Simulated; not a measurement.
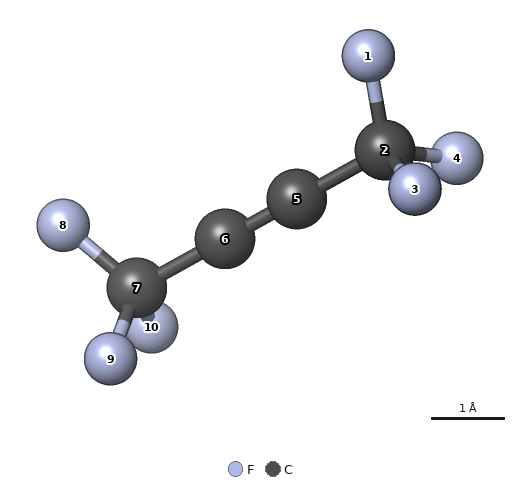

*The input geometry (ball-and-stick view, seen at a tilt; atoms are numbered from 1 in the order of the input).*

Bond lengths as drawn: C–C 1.19 to 1.47 Å and C–F 1.33 Å.

## Run report: C4F6, geometry relaxation

- system: C4F6, SMILES FC(F)(F)C#CC(F)(F)F
- method: HF/STO-3G, RHF

The geometry comes from this level: PBE0-D4/def2-TZVP. Figures and captions count atoms from 1; the log counts them from 0 in places.

Log
```
The last accepted step is kept in runs//last_step.txt (removed where the run ends without a failure and the disk answers)
Functional definition: HF
  name "HF"
  exchange = exact_x
  correlation = 0
792 factors; integrals over basis functions are off by at most 9.4e-6 eV
mean field evaluation 1: about -20064.8445 eV, gradient 5.6e1 eV
mean field evaluation 2: about -20065.1421 eV, gradient 5.7e1 eV
mean field evaluation 4: about -20075.5880 eV, gradient 3.0e0 eV
mean field evaluation 8: about -20075.6471 eV, gradient 1.0e-5 eV
mean field -20075.64708887 eV, -737.7664227536 hartree, gradient 1.0e-5 eV, S^2 0.000000; 0 other end points of the search recorded, 0 dependent functions left out
the calculation of the forces begins
reference -20075.64708887 eV, -737.7664227536 hartree; 39, 39 occupied and 11, 11 virtual orbitals, 792 factors
relax step   1: F+E_penalty+E_count = -20075.64708887 eV  Δ(F+E_penalty+E_count) = +0.000e0 eV  max|allowed force component| = 4.049e0 eV/Å  Δτ_max = 0.0000 Å  (25 SCF iters, accepted)
these checks for a lower state are left out or cut short: starts, cluster_reference, orbital_swaps, neighbouring_geometries, increment
792 factors; integrals over basis functions are off by at most 9.5e-6 eV
mean field -20076.16887304 eV, -737.7855979681 hartree, gradient 1.4e-5 eV, S^2 0.000000; 0 other end points of the search recorded, 0 dependent functions left out
the calculation of the forces begins
reference -20076.16887304 eV, -737.7855979681 hartree; 39, 39 occupied and 11, 11 virtual orbitals, 792 factors
relax step   2: F+E_penalty+E_count = -20076.16887304 eV  Δ(F+E_penalty+E_count) = -5.218e-1 eV  max|allowed force component| = 7.392e-1 eV/Å  Δτ_max = 0.0550 Å  (25 SCF iters, accepted)
these checks for a lower state are left out or cut short: starts, cluster_reference, orbital_swaps, neighbouring_geometries, increment
792 factors; integrals over basis functions are off by at most 9.6e-6 eV
mean field evaluation 16: about -20076.1889 eV, gradient 6.2e-1 eV
mean field -20076.19019428 eV, -737.7863815095 hartree, gradient 1.5e-5 eV, S^2 0.000000; 0 other end points of the search recorded, 0 dependent functions left out
the calculation of the forces begins
reference -20076.19019428 eV, -737.7863815095 hartree; 39, 39 occupied and 11, 11 virtual orbitals, 792 factors
relax step   3: F+E_penalty+E_count = -20076.19019428 eV  Δ(F+E_penalty+E_count) = -2.132e-2 eV  max|allowed force component| = 2.850e-1 eV/Å  Δτ_max = 0.0177 Å  (26 SCF iters, accepted)
these checks for a lower state are left out or cut short: starts, cluster_reference, orbital_swaps, neighbouring_geometries, increment
792 factors; integrals over basis functions are off by at most 9.6e-6 eV
mean field -20076.19076128 eV, -737.7864023463 hartree, gradient 1.3e-5 eV, S^2 0.000000; 0 other end points of the search recorded, 0 dependent functions left out
the calculation of the forces begins
reference -20076.19076128 eV, -737.7864023463 hartree; 39, 39 occupied and 11, 11 virtual orbitals, 792 factors
relax step   4: F+E_penalty+E_count = -20076.19076128 eV  Δ(F+E_penalty+E_count) = -5.670e-4 eV  max|allowed force component| = 1.496e-3 eV/Å  Δτ_max = 0.0017 Å  (26 SCF iters, accepted)
792 factors; integrals over basis functions are off by at most 9.6e-6 eV
mean field evaluation 32: about -20076.1900 eV, gradient 3.6e-1 eV
```

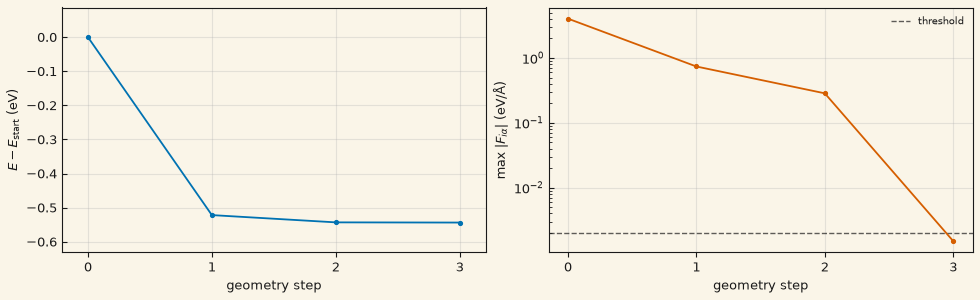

*Progress of the relaxation, step by step (the first geometry is step 0 here and step 1 in the log).*

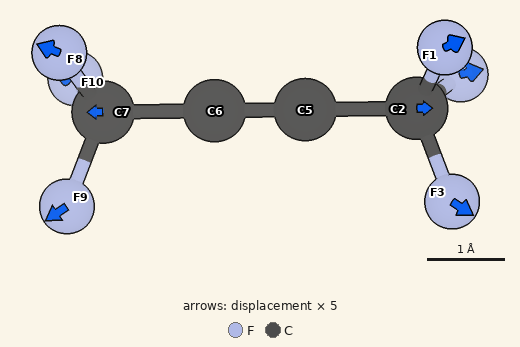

*The starting structure with the displacements as blue arrows, magnified 5 times (ball-and-stick view, seen at a tilt). The two geometries are laid on each other by the best rigid fit.*

Over 3 geometry steps the energy falls by 0.544 eV. Largest force component: 4 eV/Å at the start, 0.0015 eV/Å at the end. The largest moves after the best rigid fit, 0.071 Å, are those of F1, F3, F4, F8, F9 and F10. Largest moves by element: F 0.071 Å, C 0.044 Å. Distances before and after: C2–C5 1.467 → 1.522 Å, C2–F3 1.332 → 1.374 Å, C5–C6 1.194 → 1.174 Å. (Atoms are counted from 1 in the order of the input.)

```
mean field -20076.19076128 eV, -737.7864023463 hartree, gradient 1.4e-5 eV, S^2 0.000000; 1 other end points of the search recorded, 0 dependent functions left out
the calculation of the forces begins
reference -20076.19076128 eV, -737.7864023463 hartree; 39, 39 occupied and 11, 11 virtual orbitals, 792 factors
Total energy: -20076.19076128 eV, -737.7864023463 hartree
Atom 0 at    -0.465309    -2.643095    -1.089703 Å, force    -0.000086     0.001200    -0.000154 eV/Å
Atom 1 at    -0.685159    -1.342779    -1.474381 Å, force    -0.000068    -0.000343    -0.000218 eV/Å
Atom 2 at    -2.032316    -1.182707    -1.690460 Å, force     0.001187    -0.000172     0.000173 eV/Å
Atom 3 at    -0.033175    -1.133071    -2.665214 Å, force    -0.000515    -0.000135     0.001089 eV/Å
Atom 4 at    -0.190480    -0.374156    -0.410414 Å, force    -0.000406    -0.001085    -0.001408 eV/Å
Atom 5 at     0.191162     0.373574     0.410626 Å, force    -0.000080     0.001495     0.001247 eV/Å
Atom 6 at     0.685189     1.342755     1.474388 Å, force     0.000345     0.000114     0.000318 eV/Å
Atom 7 at     1.212041     0.663313     2.545798 Å, force    -0.000509     0.000371    -0.001031 eV/Å
Atom 8 at    -0.343452     2.130305     1.931352 Å, force     0.000989    -0.000673    -0.000352 eV/Å
Atom 9 at     1.661509     2.165863     0.967999 Å, force    -0.000855    -0.000773     0.000336 eV/Å
Dipole moment:     0.000063    -0.000054     0.000020 e Å
```

Trajectory as extended XYZ (Å, eV, eV/Å), 4 frames, from step=1 to step=4
```
10
Properties=species:S:1:pos:R:3:forces:R:3 step=1 energy=-20075.64709
F    -0.4579   -2.5752   -1.0709    0.4969  -2.8751   0.8729
C    -0.6707   -1.3144   -1.4433    0.1456   0.2833   0.3120
F    -1.9766   -1.1594   -1.6529   -2.9869   0.3727  -0.4622
F    -0.0390   -1.1114   -2.5979    1.4579   0.4827  -2.6299
C    -0.1936   -0.3808   -0.4174    1.8829   3.6870   4.0491
C     0.1947    0.3798    0.4177   -1.8818  -3.6878  -4.0488
C     0.6708    1.3144    1.4433   -0.1446  -0.2841  -0.3111
F     1.1816    0.6564    2.4823    1.1629  -1.5265   2.3644
F    -0.3263    2.0779    1.8863   -2.2948   1.7340   0.9975
F     1.6171    2.1126    0.9528    2.1621   1.8138  -1.1438
10
Properties=species:S:1:pos:R:3:forces:R:3 step=2 energy=-20076.16887
F    -0.4633   -2.6281   -1.0847    0.0954  -0.4721   0.1715
C    -0.6808   -1.3343   -1.4650    0.0213   0.0410   0.0454
F    -2.0203   -1.1767   -1.6814   -0.5011   0.0837  -0.0572
F    -0.0338   -1.1274   -2.6502    0.2598   0.1026  -0.4282
C    -0.1889   -0.3714   -0.4072   -0.3433  -0.6730  -0.7392
C     0.1899    0.3705    0.4075    0.3429   0.6734   0.7390
C     0.6809    1.3342    1.4650   -0.0209  -0.0413  -0.0451
F     1.2052    0.6609    2.5316    0.1888  -0.2816   0.3827
F    -0.3406    2.1183    1.9207   -0.4028   0.2768   0.1489
F     1.6518    2.1539    0.9636    0.3600   0.2904  -0.2179
10
Properties=species:S:1:pos:R:3:forces:R:3 step=3 energy=-20076.19019
F    -0.4658   -2.6443   -1.0907   -0.0025   0.0159  -0.0043
C    -0.6856   -1.3437   -1.4753   -0.0047  -0.0094  -0.0102
F    -2.0330   -1.1836   -1.6915    0.0164  -0.0019   0.0027
F    -0.0336   -1.1340   -2.6665   -0.0078  -0.0024   0.0146
C    -0.1909   -0.3751   -0.4113    0.1327   0.2596   0.2848
C     0.1917    0.3744    0.4116   -0.1332  -0.2591  -0.2850
C     0.6856    1.3436    1.4753    0.0050   0.0092   0.0103
F     1.2126    0.6642    2.5471   -0.0065   0.0078  -0.0132
F    -0.3432    2.1313    1.9324    0.0125  -0.0096  -0.0056
F     1.6621    2.1670    0.9690   -0.0119  -0.0101   0.0059
10
Properties=species:S:1:pos:R:3:forces:R:3 step=4 energy=-20076.19076
F    -0.4653   -2.6431   -1.0897   -0.0001   0.0012  -0.0002
C    -0.6852   -1.3428   -1.4744   -0.0001  -0.0003  -0.0002
F    -2.0323   -1.1827   -1.6905    0.0012  -0.0002   0.0002
F    -0.0332   -1.1331   -2.6652   -0.0005  -0.0001   0.0011
C    -0.1905   -0.3742   -0.4104   -0.0004  -0.0011  -0.0014
C     0.1912    0.3736    0.4106   -0.0001   0.0015   0.0012
C     0.6852    1.3428    1.4744    0.0003   0.0001   0.0003
F     1.2120    0.6633    2.5458   -0.0005   0.0004  -0.0010
F    -0.3435    2.1303    1.9314    0.0010  -0.0007  -0.0004
F     1.6615    2.1659    0.9680   -0.0009  -0.0008   0.0003
```

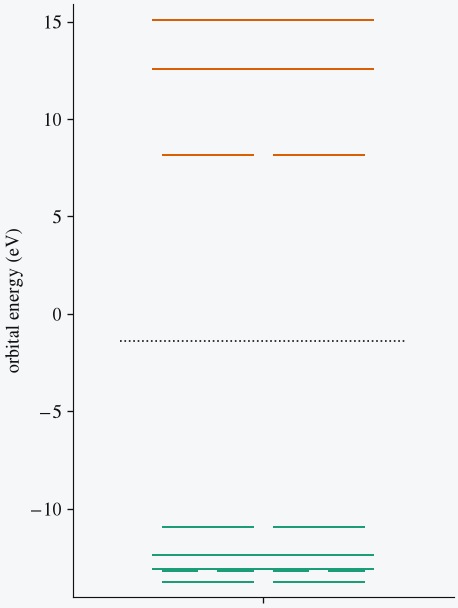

*Orbital energies near the frontier; the dotted line parts filled from empty levels, and levels within 0.02 eV of each other stand side by side.*

Highest filled −10.93 eV, lowest empty 8.14 eV, 19.07 eV apart.

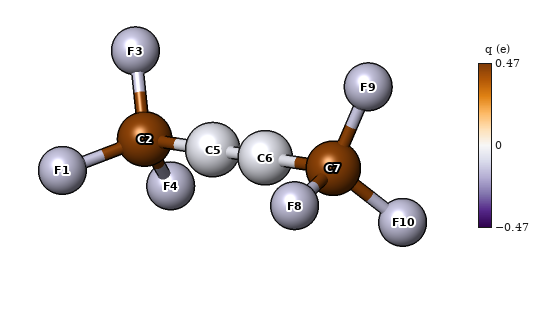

*Mulliken charges, as the colour of each atom (ball-and-stick view, seen at a tilt; atoms are numbered from 1 in the order of the input).*

By element: F −0.13 and C −0.05 to +0.45 e.

The run was set up as follows.

Input
```yaml
crystal:
  periodic: [false, false, false]
  atoms:
    - {symbol: F, position_ang: [-0.457930, -2.575180, -1.070930]}
    - {symbol: C, position_ang: [-0.670720, -1.314450, -1.443270]}
    - {symbol: F, position_ang: [-1.976620, -1.159370, -1.652910]}
    - {symbol: F, position_ang: [-0.038990, -1.111400, -2.597850]}
    - {symbol: C, position_ang: [-0.193560, -0.380760, -0.417380]}
    - {symbol: C, position_ang: [0.194700, 0.379780, 0.417740]}
    - {symbol: C, position_ang: [0.670770, 1.314410, 1.443280]}
    - {symbol: F, position_ang: [1.181570, 0.656410, 2.482260]}
    - {symbol: F, position_ang: [-0.326350, 2.077920, 1.886260]}
    - {symbol: F, position_ang: [1.617140, 2.112640, 0.952790]}
basis:
  gaussian: {orbitals: STO-3G}
hamiltonian: {xc: hf}
relax: {f_tol: 0.002}
output: {orbitals: {seedname: orbitals}}
```

Launch command:
```bash
dft run input.yaml --threads 1 --pin off --max-ram 3480MiB --events-out events.jsonl --progress --plain --runs-dir runs
```

Summary

```tsv
quantity	value
outcome	converged
total energy	−737.786402 hartree
basis functions	50
largest force	0.002 eV/Å
SCF solution under orbital rotations	stable
HOMO	−10.93 eV
LUMO	8.14 eV
dipole moment	0.00 D
hardware	1 thread of Arm Neoverse V2, 24 GiB of memory available, shared host
wall time	7.8 s
peak memory	0.12 GiB
```
